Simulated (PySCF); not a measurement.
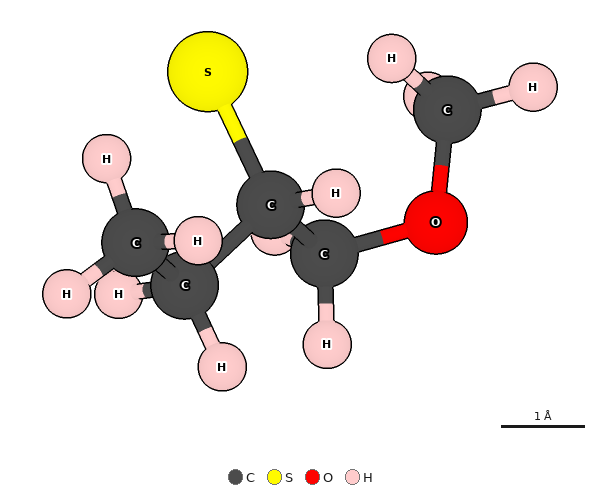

Fig. 1: The structure (ball-and-stick view, seen at a tilt). Bond lengths as drawn: C–C 1.52 to 1.54 Å, C–H 1.09 to 1.10 Å, C–O 1.41 to 1.42 Å and C–S 1.82 Å.

Run report: C5H11OS (charge −1), NMR shielding calculation

- system: C5H11OS, charge −1
- method: GIAO revPBE/pcSseg-1 NMR shielding, non-relativistic, gas phase (PySCF 2.14.0)

The geometry comes from this level: GFN2-xTB. It belongs to a series of runs on one base structure; here: revPBE/pcSseg-1; damp 0.1; conv 1e-08. Figures and captions count atoms from 1; the log counts them from 0 in places.

The program's output:
```
damping 0.10 in the first 6 cycles
final grid: 138088 points
cycle   1  E = -670.1827178936  dE =  4.600e-01  |g| = 8.133e-01  |ddm| = 3.686e+00
cycle   2  E = -669.9990432540  dE =  1.837e-01  |g| = 1.209e+00  |ddm| = 4.001e+00
cycle   3  E = -669.7383612923  dE =  2.607e-01  |g| = 1.752e+00  |ddm| = 4.349e+00
cycle   4  E = -666.8739126883  dE =  2.864e+00  |g| = 3.346e+00  |ddm| = 1.605e+01
cycle   5  E = -663.2438686561  dE =  3.630e+00  |g| = 5.458e+00  |ddm| = 1.714e+01
cycle   6  E = -640.1709971595  dE =  2.307e+01  |g| = 7.386e+00  |ddm| = 3.752e+01
cycle   7  E = -585.2389811208  dE =  5.493e+01  |g| = 1.390e+01  |ddm| = 4.167e+01
cycle   8  E = -655.7714377849  dE = -7.053e+01  |g| = 7.097e+00  |ddm| = 1.950e+01
cycle   9  E = -657.0079997690  dE = -1.237e+00  |g| = 5.846e+00  |ddm| = 1.454e+01
cycle  10  E = -669.3374411262  dE = -1.233e+01  |g| = 1.912e+00  |ddm| = 1.216e+01
cycle  11  E = -669.5507131823  dE = -2.133e-01  |g| = 1.807e+00  |ddm| = 4.079e+00
cycle  12  E = -670.2629227712  dE = -7.122e-01  |g| = 6.501e-01  |ddm| = 2.661e+00
cycle  13  E = -670.3332856074  dE = -7.036e-02  |g| = 3.655e-01  |ddm| = 9.641e-01
cycle  14  E = -670.3639444651  dE = -3.066e-02  |g| = 1.233e-01  |ddm| = 4.048e-01
cycle  15  E = -670.3665869177  dE = -2.642e-03  |g| = 4.253e-02  |ddm| = 1.340e-01
cycle  16  E = -670.3669585927  dE = -3.717e-04  |g| = 1.618e-02  |ddm| = 7.726e-02
cycle  17  E = -670.3670192365  dE = -6.064e-05  |g| = 4.796e-03  |ddm| = 2.903e-02
cycle  18  E = -670.3670251455  dE = -5.909e-06  |g| = 6.930e-04  |ddm| = 5.909e-03
cycle  19  E = -670.3670252450  dE = -9.947e-08  |g| = 2.788e-04  |ddm| = 9.278e-04
cycle  20  E = -670.3670252645  dE = -1.948e-08  |g| = 5.068e-05  |ddm| = 4.254e-04
cycle  21  E = -670.3670252649  dE = -3.770e-10  |g| = 3.264e-05  |ddm| = 9.937e-05
converged SCF energy = -670.3670252649

GIAO shielding tensors (ppm)
atom      isotropic    diamagn.    paramagn.     s11        s22        s33       span
  0 C      166.513     244.681     -78.168    153.226    164.810    181.503     28.277
  1 C      144.007     247.548    -103.541    128.834    136.621    166.566     37.732
  2 C      126.857     246.926    -120.069    112.530    128.518    139.524     26.994
  3 S      504.173    1059.006    -554.832    307.202    373.026    832.292    525.090
  4 C       87.771     245.425    -157.653     62.615     78.314    122.385     59.771
  5 O      285.485     395.232    -109.747    240.692    282.867    332.897     92.205
  6 C      120.408     244.143    -123.735     92.170     98.984    170.069     77.899
  7 H       28.089      30.202      -2.114     21.836     29.598     32.832     10.996
  8 H       31.840      30.571       1.269     27.632     29.461     38.425     10.793
  9 H       31.648      28.526       3.122     27.274     29.350     38.319     11.045
 10 H       31.472      32.221      -0.749     27.499     30.616     36.300      8.801
 11 H       30.062      32.597      -2.534     25.894     28.681     35.613      9.719
 12 H       28.799      33.401      -4.602     25.038     27.154     34.204      9.166
 13 H       27.721      32.100      -4.379     23.541     28.571     31.053      7.512
 14 H       28.170      32.070      -3.901     24.427     29.702     30.381      5.954
 15 H       28.686      29.650      -0.964     25.413     26.717     33.929      8.516
 16 H       22.821      28.305      -5.484     12.961     24.469     31.032     18.071
 17 H       28.791      29.233      -0.442     24.931     26.686     34.755      9.823
```

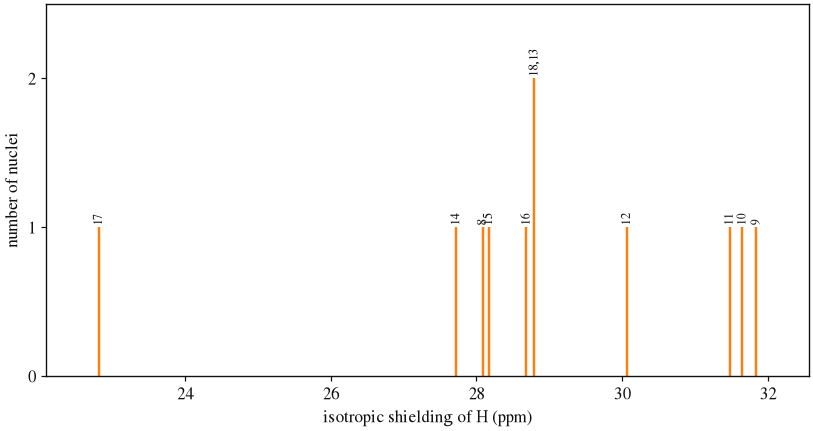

Fig. 2: Isotropic shieldings of the hydrogen nuclei in this fixed geometry, labelled by atom number; shielding grows to the right, so chemical shift grows to the left. The least shielded is H17 (22.8 ppm), the most shielded H9 (31.8 ppm).

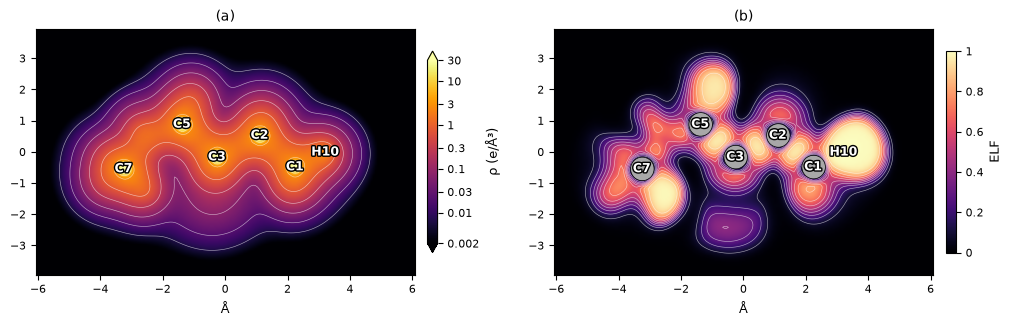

Fig. 3: (a) electron density; (b) electron localisation function on the plane of atoms C2, C3 and C5. Grey discs, where drawn, cover atomic cores. C–C (1.52 Å): ρ at the midpoint is about 1.6 e/Å³; the ELF peaks at about 0.95 between the atoms, which marks a shared electron pair.

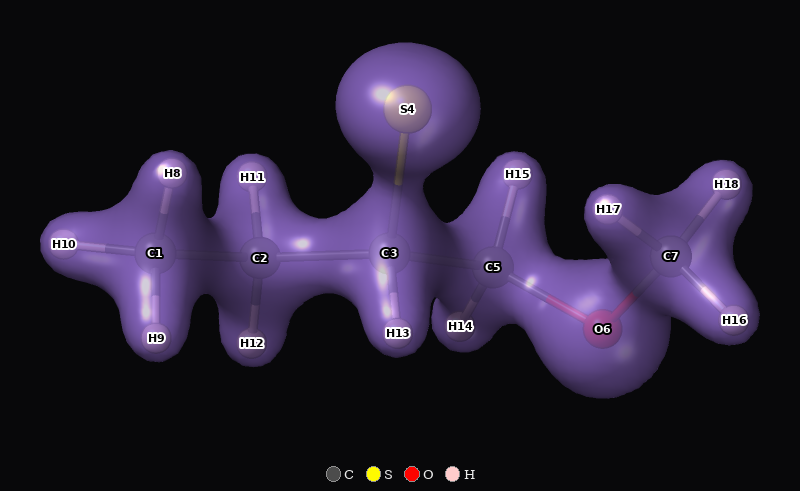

Fig. 4: Isosurface of the electron density at 1 e/Å³ (purple), seen from the side. At this value the surface is in one piece. On the grid the lowest density along these lines, outside the cores, is 1.8 e/Å³ (C–O, 1.41 Å), 1.6 e/Å³ (C–C, 1.52 Å), 1.2 e/Å³ (C–S, 1.82 Å) and 1.9 e/Å³ (C–H, 1.09 Å).

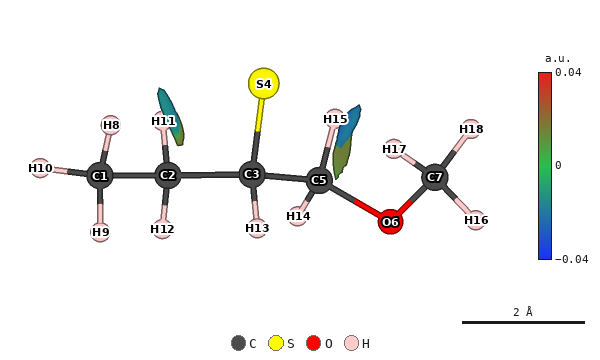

Fig. 5: Non-covalent interaction (NCI) plot: the surface where the reduced density gradient is 0.4, for densities under 0.05 a.u., coloured by sign(λ₂)ρ; seen from the side.

The run was set up as follows.

Input:
```
{"job": {"kind": "nmr", "xc": "revPBE", "basis": "pcSseg-1", "pop": true, "scf": {"damp": 0.1, "conv": 1e-08}}, "charge": -1, "multiplicity": 1}
C     -2.533671     0.960942     0.068210
C     -1.626204    -0.254425    -0.051232
C     -0.153356     0.159816    -0.158049
S      0.108513     1.189005    -1.630714
C      0.743987    -1.087183    -0.178472
O      2.016720    -0.903282     0.414806
C      2.850073    -0.050675    -0.340843
H     -2.295641     1.641498    -0.747732
H     -2.357151     1.478770     1.010898
H     -3.586384     0.680935     0.011266
H     -1.887550    -0.813182    -0.954997
H     -1.767315    -0.918688     0.813561
H      0.112584     0.750173     0.733262
H      0.285670    -1.894684     0.410784
H      0.859822    -1.433112    -1.217119
H      3.648173     0.289439     0.320512
H      2.286329     0.804225    -0.731080
H      3.286642    -0.593254    -1.191705
```

The first line tells a small driver script what to run in PySCF; the rest is the geometry in Å.

Launch command:
```bash
OMP_NUM_THREADS=1 python <driver script> task.json out
```

Key numbers:

- outcome: converged
- total energy: −670.367025 hartree
- HOMO: 1.22 eV
- LUMO: 4.77 eV
- isotropic shielding, C: 87.8 to 166.5 ppm
- isotropic shielding, S: 504.2 ppm
- isotropic shielding, O: 285.5 ppm
- isotropic shielding, H: 22.8 to 31.8 ppm
- hardware: 1 CPU thread, shared host
- wall time: 48 s
- peak memory: 0.77 GiB

Remarks:

Settings chosen away from the usual ones: revPBE/pcSseg-1; damp 0.1; conv 1e-08. The highest filled orbital lies above zero: either the extra electron isn't bound at this level, or the self-interaction error of the functional lifts the level.

Hardware used: one thread of Arm Neoverse V2. The machine was shared with other jobs.
